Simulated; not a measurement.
# C on Ni(100): the work function

The potential energy of an electron, averaged over planes parallel to the surface, for a clean slab of Ni(100) and one with C on its upper face (PBE). Zero is each slab's Fermi level.

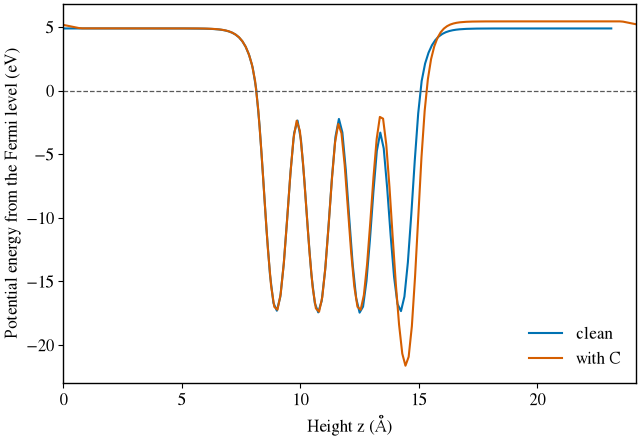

There is one C atom to 12.4 Å² of surface. C raises the work function of the covered face from 4.88 to 5.44 eV; the bare lower face of the same slab stays at 4.89 eV. A rise means that the layer carries a dipole with its negative end outwards, of 0.04 e Å for each adsorbate. The slopes at the cell's edges are the counter-step of the dipole correction.

Values given without a source come from calculations.

What the underlying runs cost (PBE, spin-polarised, cutoff 420 eV), all on 4 threads of Arm Neoverse V1, shared host:

| run | formula | atoms | k-mesh | wall time |
| --- | --- | --- | --- | --- |
| relaxation of atoms | Ni | 4 | 12×12×1 | 45 s |
| relaxation of atoms and DOS | Ni8C | 18 | 6×6×1 | 12 min |
